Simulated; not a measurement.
**armchair BAs nanoribbon (N = 3, H edges): bands under strain**

Aim: is the armchair BAs nanoribbon (N = 3, H edges) a metal or a semiconductor?

Calculated with an electronic-structure code; DFT PBE, plane waves, PAW; relaxation of a wire's period, in the first sound run; inputs show where later runs differ.

**1. Starting point**

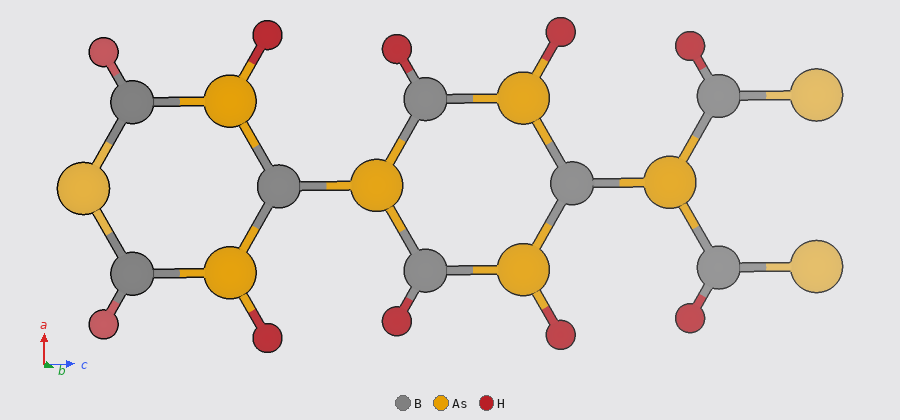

Start, viewed from the side, with the c axis across the page; boron grey, arsenic orange, hydrogen red. 1×1×2 cells are drawn. Some periodic images of atoms are drawn too.

The cell holds 10 atoms: 3 B, 3 As and 4 H. Cell: a = 12.993 Å, b = 7.000 Å, c = 5.880 Å, α = 90.0°, β = 90.0°, γ = 90.0°. Vacuum lies along a and b. The structure's axis is c.

**2. The relaxed wire**

Band widths follow the bond lengths, so the wire is relaxed first. The atoms and the third cell vector are free; the box across stays fixed as vacuum. A Fermi-Dirac smearing is set since the result may be a metal. The pressure printed is a third of the stress's trace over the whole box, vacuum included; only the stress along the axis is relaxed.

input.yaml reads:

```yaml
crystal:
  lattice:
    - [12.993, 0.0, 0.0]
    - [0.0, 7.0, 0.0]
    - [0.0, 0.0, 5.88]
  atoms:
    - { symbol: B, position: [0.369355661, 0.5, 0.0] }
    - { symbol: B, position: [0.630636319, 0.5, 0.0] }
    - { symbol: As, position: [0.369355661, 0.5, 0.333333333] }
    - { symbol: As, position: [0.630636319, 0.5, 0.333333333] }
    - { symbol: H, position: [0.269375818, 0.5, 0.460884354] }
    - { symbol: H, position: [0.730616162, 0.5, 0.460884354] }
    - { symbol: B, position: [0.49999599, 0.5, 0.5] }
    - { symbol: As, position: [0.49999599, 0.5, 0.833333333] }
    - { symbol: H, position: [0.292704448, 0.5, 0.902210884] }
    - { symbol: H, position: [0.707287532, 0.5, 0.902210884] }
kpoints:
  mp_grid: { grid: [1, 1, 14] }
scf:
  occupations: { method: fermi_dirac, width: 0.05 }
hamiltonian:
  xc: pbe
relax:
  cell: { fix: [a, b, alpha, beta, gamma] }
  max_steps: 45
  f_tol: 0.03
```

Run with:

```
> dft run input.yaml --threads 4 --pin off --max-ram 16384MiB --backend cpu --events-out ev --progress --plain --runs-dir out
```

Numbers of over 12 decimals in the logs are rounded to 6 here.

The program printed:

```text
Engine: dft, aarch64-unknown-linux-gnu
Pseudopotentials: kind: paw
Pseudopotential: B, paw, valence charge 3, recommended cutoff 420 eV (normal), B.paw
Pseudopotential: As, paw, valence charge 15, recommended cutoff 420 eV (normal), As.paw
Pseudopotential: H, paw, valence charge 1, recommended cutoff 420 eV (normal), H.paw
Functional definition: PBE
  parameter kappa = 0.804
  parameter beta = 0.066725
  exchange = pbe_x(kappa = kappa, mu = beta*pi^2/3)
  correlation = pbe_c(beta = beta)
Crystal: 10 atoms, lattice volume = 534.792 Å³
Basis set: ecut = 420 eV, 10503 PW (Γ), exchange–correlation on 180×96×80 points (8 copies of the dense FFT grid, shifted against one another)
Bands: 39, of which v1, the nominal top of the filled ones, is band 29 counted from 1 (28 counted from 0)
Symmetry: 4 space group operations
Space group: Pmm2 (ITA 25), of the structure as read, at distance tolerance 8.1e-5 Å
k-points: 8 of 14 (time reversal used)
Non-local potential: B, projectors of the file, l = 0: 2, l = 1: 2, l = 2: 1
Non-local potential: As, projectors of the file, l = 0: 2, l = 1: 2, l = 2: 3, l = 3: 1
Non-local potential: H, projectors of the file, l = 0: 2, l = 1: 1
PAW form: soft (Blöchl's): semilocal exchange-correlation on the pseudo side does not see the compensation charge
PAW one-centre angular grid: B, 110 points (default); XC on 64 Gauss nodes
PAW one-centre angular grid: As, 590 points (default); XC on 64 Gauss nodes
PAW one-centre angular grid: H, 110 points (default); XC on 64 Gauss nodes
Initial density: superposition of atomic densities (neutral atoms: chi_scale 0, normalization atom), corrected by the library's trained network
Initial wavefunctions: pseudopotential atomic-orbital guess
Functional: x = pbe(κ = 0.804, μ = 0.219515), c = pbe(β = 0.066725)
SCF iter   1: F=—  HF=-15096.497764 eV  |F-HF|=—  |Δ(HF+E_count)|=         —  Δρ=1.65e-3  dr2=3.35e-2  ethr=1.77e-3  ⟨swp⟩=8.0  Hψ=1503  notcnv=0  defer=3
preconditioner: auto → Resta (q_TF=auto, 1.884 Å⁻¹)  ε∞=1.8  [insulator: Δε(μ)=1.357 eV  Ē_g=9.629 eV  σ=0.050 eV  W_gap=1.00  n_scr=60 (ndim 8)  ℏωp=8.5 eV  f_vac=0.672  D(μ)=0.00/eV (n_scr^D=0)  ε∞_Penn≈1.8  vacuum switching on, ρ_ref=6.7e-3 e/Å³]
SCF iter   2: F=—  HF=-15096.506887 eV  |F-HF|=—  |Δ(HF+E_count)|=   9.12e-3  Δρ=7.71e-4  dr2=4.64e-3  ethr=5.78e-5  ⟨swp⟩=3.2  Hψ=549  notcnv=0  defer=21
SCF iter   3: F=—  HF=-15096.510825 eV  |F-HF|=—  |Δ(HF+E_count)|=   3.94e-3  Δρ=3.30e-4  dr2=1.02e-3  ethr=8.00e-6  ⟨swp⟩=2.0  Hψ=501  notcnv=0  defer=21
SCF iter   4: F=—  HF=-15096.511953 eV  |F-HF|=—  |Δ(HF+E_count)|=   1.13e-3  Δρ=1.05e-4  dr2=1.50e-4  ethr=1.76e-6  ⟨swp⟩=2.4  Hψ=440  notcnv=0  defer=21
SCF iter   5: F=—  HF=-15096.511976 eV  |F-HF|=—  |Δ(HF+E_count)|=   2.33e-5  Δρ=3.99e-5  dr2=1.67e-5  ethr=2.58e-7  ⟨swp⟩=2.0  Hψ=386  notcnv=0  defer=21
SCF iter   6: F=—  HF=-15096.511967 eV  |F-HF|=—  |Δ(HF+E_count)|=   8.70e-6  Δρ=1.30e-5  dr2=7.89e-7  ethr=2.88e-8  ⟨swp⟩=2.4  Hψ=437  notcnv=0  defer=21
SCF iter   7: F=-15096.511971 eV  HF=-15096.511971 eV  |F-HF|=1.21e-7  |Δ(HF+E_count)|=   3.45e-6  Δρ=3.45e-6  dr2=7.02e-8  ethr=1.72e-10  ⟨swp⟩=5.0  Hψ=1120  notcnv=0
SCF 1 converged in 7 iterations: F = -15096.511971 eV  dr2 = 7.02e-8
  greatest PAW one-centre occupation: 0.999 electrons in one spin orbital (limit 2), on the As atom at site 2 (counted from 0), in its partial waves of l = 2
relax step   1: F+E_penalty+E_count = -15096.51197069 eV  Δ(F+E_penalty+E_count) = +0.000e0 eV  max|allowed force component| = 1.037e0 eV/Å  Δτ_max = 0.0000 Å  P = -0.153 GPa  Ω = 534.792 Å³  fix = [a, b, alpha, beta, gamma]  reactions: a -0.306, b +0.274 GPa  (7 SCF iters, dr2 threshold 1.00e-7 eV, accepted)
Crystal: 10 atoms, lattice volume = 539.603 Å³
Basis set: ecut = 420 eV, 10563 PW (Γ), exchange–correlation on 180×96×80 points (8 copies of the dense FFT grid, shifted against one another)
Initial density: handed on by an earlier stage of this run
Initial wavefunctions: those handed on with the density
iter 1 solved again at ethr=1.61e-4 eV; its pass at ethr=3.10e-3 eV (dr2=9.36e-2 eV) is discarded
SCF iter   1: F=—  HF=-15096.695337 eV  |F-HF|=—  |Δ(HF+E_count)|=         —  Δρ=5.33e-3  dr2=9.62e-2  ethr=1.61e-4  ⟨swp⟩=3.0  Hψ=1658  notcnv=0
preconditioner: auto → Resta (q_TF=auto, 1.881 Å⁻¹)  ε∞=1.7  [insulator: Δε(μ)=1.340 eV  Ē_g=9.768 eV  σ=0.050 eV  W_gap=1.00  n_scr=60 (ndim 8)  ℏωp=8.5 eV  f_vac=0.671  D(μ)=0.00/eV (n_scr^D=0)  ε∞_Penn≈1.7  vacuum switching on, ρ_ref=6.9e-3 e/Å³]
SCF iter   2: F=—  HF=-15096.680350 eV  |F-HF|=—  |Δ(HF+E_count)|=   1.50e-2  Δρ=2.65e-3  dr2=2.08e-2  ethr=1.61e-4  ⟨swp⟩=3.1  Hψ=503  notcnv=0
SCF iter   3: F=—  HF=-15096.680440 eV  |F-HF|=—  |Δ(HF+E_count)|=   9.02e-5  Δρ=8.24e-4  dr2=8.61e-3  ethr=3.59e-5  ⟨swp⟩=2.6  Hψ=516  notcnv=0
SCF iter   4: F=—  HF=-15096.678628 eV  |F-HF|=—  |Δ(HF+E_count)|=   1.81e-3  Δρ=1.64e-4  dr2=1.41e-4  ethr=1.48e-5  ⟨swp⟩=2.0  Hψ=392  notcnv=0
SCF iter   5: F=—  HF=-15096.678640 eV  |F-HF|=—  |Δ(HF+E_count)|=   1.12e-5  Δρ=6.23e-5  dr2=2.59e-5  ethr=2.44e-7  ⟨swp⟩=2.0  Hψ=404  notcnv=0
SCF iter   6: F=-15096.678643 eV  HF=-15096.678643 eV  |F-HF|=2.17e-7  |Δ(HF+E_count)|=   3.10e-6  Δρ=1.28e-5  dr2=8.59e-7  ethr=1.72e-9  ⟨swp⟩=4.0  Hψ=1241  notcnv=0
SCF 2 converged in 6 iterations: F = -15096.678643 eV  dr2 = 8.59e-7
relax step   2: F+E_penalty+E_count = -15096.67864294 eV  Δ(F+E_penalty+E_count) = -1.667e-1 eV  max|allowed force component| = 5.473e-1 eV/Å  Δτ_max = 0.1153 Å  P = +0.019 GPa  Ω = 539.603 Å³  energy of the carried Pulay correction = -9.277e-4 eV  fix = [a, b, alpha, beta, gamma]  reactions: a +0.136, b +0.261 GPa  (6 SCF iters, dr2 threshold 1.00e-6 eV, accepted)
Crystal: 10 atoms, lattice volume = 538.059 Å³
Basis set: ecut = 420 eV, 10559 PW (Γ), exchange–correlation on 180×96×80 points (8 copies of the dense FFT grid, shifted against one another)
iter 1 solved again at ethr=1.49e-5 eV; its pass at ethr=3.10e-3 eV (dr2=8.66e-3 eV) is discarded
SCF iter   1: F=—  HF=-15096.705592 eV  |F-HF|=—  |Δ(HF+E_count)|=         —  Δρ=1.23e-3  dr2=9.10e-3  ethr=1.49e-5  ⟨swp⟩=2.4  Hψ=1471  notcnv=0
preconditioner: auto → Resta (q_TF=auto, 1.882 Å⁻¹)  ε∞=1.8  [insulator: Δε(μ)=1.361 eV  Ē_g=9.777 eV  σ=0.050 eV  W_gap=1.00  n_scr=60 (ndim 8)  ℏωp=8.5 eV  f_vac=0.668  D(μ)=0.00/eV (n_scr^D=0)  ε∞_Penn≈1.8  vacuum switching on, ρ_ref=6.9e-3 e/Å³]
SCF iter   2: F=—  HF=-15096.703652 eV  |F-HF|=—  |Δ(HF+E_count)|=   1.94e-3  Δρ=5.86e-4  dr2=1.14e-3  ethr=1.49e-5  ⟨swp⟩=2.0  Hψ=399  notcnv=0
SCF iter   3: F=—  HF=-15096.703577 eV  |F-HF|=—  |Δ(HF+E_count)|=   7.55e-5  Δρ=2.66e-4  dr2=2.13e-4  ethr=1.97e-6  ⟨swp⟩=2.0  Hψ=370  notcnv=0
SCF iter   4: F=—  HF=-15096.703581 eV  |F-HF|=—  |Δ(HF+E_count)|=   4.27e-6  Δρ=6.01e-5  dr2=3.37e-5  ethr=3.68e-7  ⟨swp⟩=2.0  Hψ=401  notcnv=0
SCF iter   5: F=—  HF=-15096.703577 eV  |F-HF|=—  |Δ(HF+E_count)|=   3.92e-6  Δρ=1.74e-5  dr2=1.67e-6  ethr=5.82e-8  ⟨swp⟩=2.0  Hψ=388  notcnv=0
SCF iter   6: F=-15096.703577 eV  HF=-15096.703577 eV  |F-HF|=8.36e-8  |Δ(HF+E_count)|=   2.44e-7  Δρ=5.18e-6  dr2=2.06e-7  ethr=1.72e-9  ⟨swp⟩=5.0  Hψ=941  notcnv=0
SCF 3 converged in 6 iterations: F = -15096.703577 eV  dr2 = 2.06e-7
relax step   3: F+E_penalty+E_count = -15096.70357716 eV  Δ(F+E_penalty+E_count) = -2.493e-2 eV  max|allowed force component| = 1.557e-1 eV/Å  Δτ_max = 0.0268 Å  P = +0.038 GPa  Ω = 538.059 Å³  energy of the carried Pulay correction = -6.310e-4 eV  fix = [a, b, alpha, beta, gamma]  reactions: a -0.036, b +0.261 GPa  (6 SCF iters, dr2 threshold 1.00e-6 eV, accepted)
[...]
relax step   4: F+E_penalty+E_count = -15096.70531423 eV  Δ(F+E_penalty+E_count) = -1.737e-3 eV  max|allowed force component| = 8.564e-3 eV/Å  Δτ_max = 0.0070 Å  P = +0.089 GPa  Ω = 537.891 Å³  energy of the carried Pulay correction = -5.986e-4 eV  fix = [a, b, alpha, beta, gamma]  reactions: a +0.002, b +0.260 GPa  (5 SCF iters, dr2 threshold 1.00e-6 eV, accepted)
Initial wavefunctions: pseudopotential atomic-orbital guess (no wavefunctions were taken with the density)
iter 1 solved again at ethr=1.94e-7 eV; its pass at ethr=3.10e-3 eV (dr2=1.13e-4 eV) is discarded
SCF iter   1: F=—  HF=-15096.705451 eV  |F-HF|=—  |Δ(HF+E_count)|=         —  Δρ=2.42e-5  dr2=2.85e-7  ethr=1.94e-7  ⟨swp⟩=3.2  Hψ=2287  notcnv=0
preconditioner: auto → Resta (q_TF=auto, 1.882 Å⁻¹)  ε∞=1.8  [insulator: Δε(μ)=1.371 eV  Ē_g=9.782 eV  σ=0.050 eV  W_gap=1.00  n_scr=60 (ndim 8)  ℏωp=8.5 eV  f_vac=0.669  D(μ)=0.00/eV (n_scr^D=0)  ε∞_Penn≈1.8  vacuum switching on, ρ_ref=6.9e-3 e/Å³]
SCF iter   2: F=—  HF=-15096.705775 eV  |F-HF|=—  |Δ(HF+E_count)|=   3.24e-4  Δρ=1.22e-5  dr2=7.14e-8  ethr=4.91e-10  ⟨swp⟩=3.0  Hψ=565  notcnv=0
SCF iter   3: F=—  HF=-15096.705905 eV  |F-HF|=—  |Δ(HF+E_count)|=   1.30e-4  Δρ=5.02e-6  dr2=1.91e-8  ethr=1.23e-10  ⟨swp⟩=2.0  Hψ=424  notcnv=0
SCF iter   4: F=—  HF=-15096.705943 eV  |F-HF|=—  |Δ(HF+E_count)|=   3.85e-5  Δρ=3.69e-7  dr2=1.07e-9  ethr=3.30e-11  ⟨swp⟩=2.6  Hψ=431  notcnv=0
SCF iter   5: F=-15096.705943 eV  HF=-15096.705943 eV  |F-HF|=2.27e-7  |Δ(HF+E_count)|=   1.19e-7  Δρ=1.81e-7  dr2=8.06e-11  ethr=1.00e-12  ⟨swp⟩=4.0  Hψ=1235  notcnv=0
SCF 5 converged in 5 iterations: F = -15096.705943 eV  dr2 = 8.06e-11
  greatest PAW one-centre occupation: 0.999 electrons in one spin orbital (limit 2), on the As atom at site 3 (counted from 0), in its partial waves of l = 2
relax step   5: F+E_penalty+E_count = -15096.70594318 eV  Δ(F+E_penalty+E_count) = -6.290e-4 eV  max|allowed force component| = 8.696e-3 eV/Å  Δτ_max = 0.0000 Å  P = +0.090 GPa  Ω = 537.891 Å³  fix = [a, b, alpha, beta, gamma]  reactions: a +0.001, b +0.261 GPa  stress off target by 7.25e-3 GPa on what of the cell is left free  SCF on the basis re-selected at this cell (its energy is not comparable with the rows above)  (5 SCF iters)
basis re-selected at this cell: Δ(F+E_penalty+E_count) = -6.290e-4 eV, ΔP = +0.001 GPa vs the last step (what re-selecting the basis moved, of the pressure what is left beyond the Pulay correction that the steps carried, after the strain that the cell walked since its last selection, with what the two solves' SCF thresholds leave and, on support functions, any second-order correction that the steps lacked; it is no m [...]
SCF converged after 5 iterations
Free energy (F): -15096.705943 eV
Harris-Foulkes:  -15096.705943 eV  (|F-HF|=2.27e-7)
Internal energy: -15096.705943 eV  (E = F + TS)
E sigma→0 (E₀):  -15096.705943 eV
Entropy (-TS):   -0.000000 eV (-0.000 meV/atom)
Fermi energy:    -1.685861 eV
--- Per-component energies (eV) ---
  E_band       = -1350.618691
  E_kinetic    = 500.690863
  E_local      = -16154.551587  (includes V_loc(G=0)·N_el)
  E_nonlocal   = -1965.934052
  E_hartree    = 7990.150689
  E_xc         = -363.530242
  E_vxc        = -389.834792  (∫ρ·V_xc dr)
  E_paw        = -5747.770000  (= ΣΔE_a)
  E_vpaw       = 678.714675  (= ΣTr[D̂ρ^β])
  E_aug_tail   = -0.004955  (compensation charges beyond the density's cutoff)
  E_ewald      = 644.243343
  E_smearing   = -0.000000  (= −TS)
  E_closure    = -0.000000  (closes the sum)
  Σ components = -15096.705943   (vs F -15096.705943, Δ=0.00e0)
--- Forces (eV/Å), atoms counted from 1 ---
  atom   1  B      0.00700956     0.00000000    -0.00580626
  atom   2  B     -0.00700956     0.00000000    -0.00580626
  atom   3  As    -0.00502515    -0.00000000     0.00869685
  atom   4  As     0.00502515    -0.00000000     0.00869685
  atom   5  H      0.00535247     0.00000000    -0.00444648
  atom   6  H     -0.00535247     0.00000000    -0.00444648
  atom   7  B      0.00000000     0.00000000    -0.00087808
  atom   8  As    -0.00000000    -0.00000000     0.00316442
  atom   9  H     -0.00635930    -0.00000000     0.00041683
  atom  10  H      0.00635930    -0.00000000     0.00041683
  max |Σ_I F_I| component: 8.23e-6 eV/Å
--- Stress (GPa, compression-positive) ---
        0.001142       0.000000      -0.000000
        0.000000       0.260664      -0.000000
       -0.000000      -0.000000       0.007246
  P = ⅓ Tr σ = 0.0897 GPa (0.897 kbar)
--- Relaxed structure (4 steps of the walk, 4 accepted, 1 SCFs on fresh bases) ---
  F+E_penalty+E_count = -15096.70594318 eV   max|allowed force component| = 8.696e-3 eV/Å   (the final SCF, on the basis selected at the relaxed cell)
  cell:  # Å, volume = 537.8911 Å³
    - [12.993, 0, 0]
    - [0, 7.0, 0]
    - [0, 0, 5.914076]
  atoms:
    - { symbol: B, position: [0.369814, 0.5, 0.00195443] }
    - { symbol: B, position: [0.630178, 0.5, 0.00195443] }
    - { symbol: As, position: [0.375767, 0.5, 0.325962] }
    - { symbol: As, position: [0.624225, 0.5, 0.325962] }
    - { symbol: H, position: [0.275961, 0.5, 0.454243] }
    - { symbol: H, position: [0.724031, 0.5, 0.454243] }
    - { symbol: B, position: [0.499996, 0.5, 0.506657] }
    - { symbol: As, position: [0.499996, 0.5, 0.840919] }
    - { symbol: H, position: [0.288749, 0.5, 0.907147] }
    - { symbol: H, position: [0.711243, 0.5, 0.907147] }
```

Run time: 17 s. Hardware: 4 threads of Arm Neoverse V1, shared host; peak memory 0.84 GiB; 63 s of CPU time.

Step by step:

```tsv
step	energy less that of the first step (eV)	largest force component (eV/Å)	pressure (GPa)	volume (Å³)
1	0.0000	1.0366	-0.15	534.79
2	-0.1667	0.5473	0.02	539.60
3	-0.1916	0.1557	0.04	538.06
4	-0.1933	0.0086	0.09	537.89
5*	-0.1940	0.0087	0.09	537.89
```

Relaxation steps marked * repeat the geometry before them on a plane-wave basis chosen anew for their cell, so energy and pressure can jump there.

The run keeps the 4 symmetry operations that it works with, so distortions that break them were not tested.

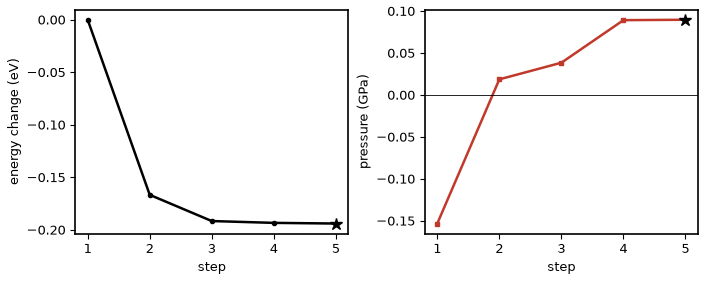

Energy and pressure along the relaxation. Stars mark steps on a basis chosen anew.

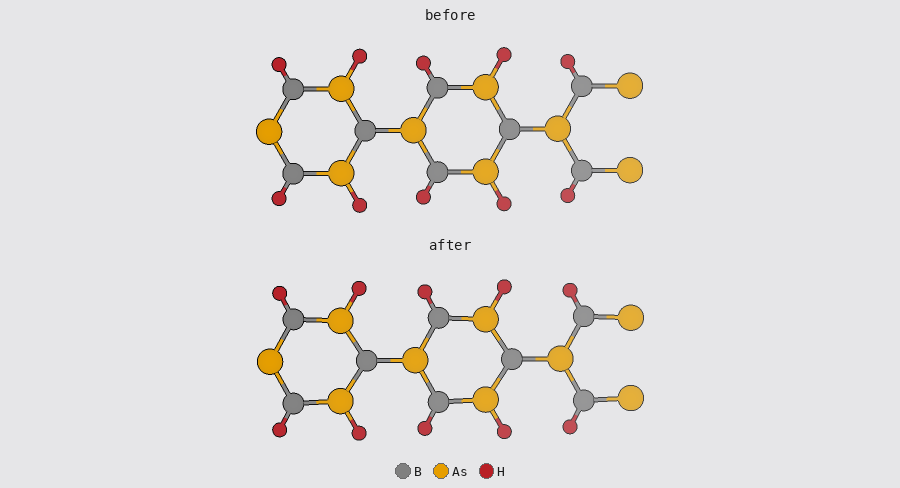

Before and after, at one scale.

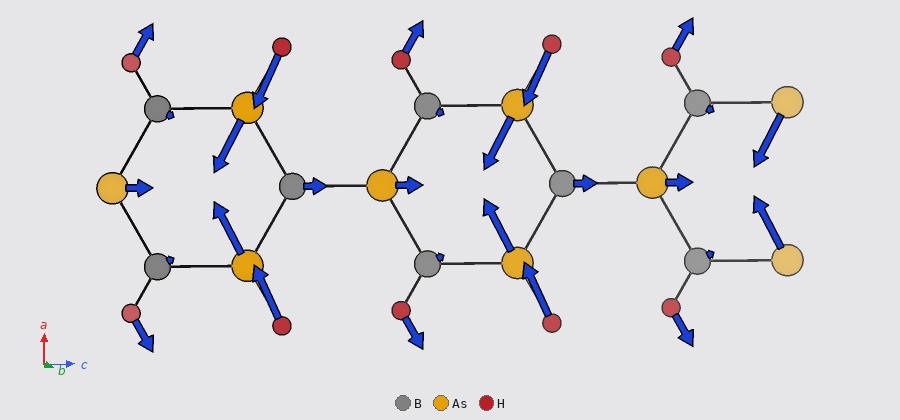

Displacements in the relaxation, exaggerated, measured against the changing cell; the longest in the cell stands for 0.09 Å. 1×1×2 cells are drawn. Some periodic images of atoms are drawn too.

```tsv
cell as run	before	after	change
c (Å)	5.880	5.914	+0.6 %
```

The atoms that moved most (Å, along periodic axes as changes of fractional coordinates times the final cell, across vacuum about the mean position):

```tsv
atom	dx	dy	dz	length
H6	-0.086	0.000	-0.039	0.094
H5	0.086	0.000	-0.039	0.094
As4	-0.083	0.000	-0.044	0.094
As3	0.083	0.000	-0.044	0.094
H10	0.051	0.000	0.029	0.059
H9	-0.051	0.000	0.029	0.059
As8	0.000	0.000	0.045	0.045
B7	0.000	0.000	0.039	0.039
```

This step gave:

* cell length along the wire: 5.914 Å

The cell's length comes to 5.914 Å with spin left out.

(Part 1 of 3 ends here.)

[Logs are printed without paths, hosts, clocks, repeated set-up lines and the standing remarks that a program may print on its own settings, such as how far it seeks lower states.]

[Hosts, paths, dates, database ids (printed as entryN), source tags and the programs' standing remarks are cut or masked in the printed files.]
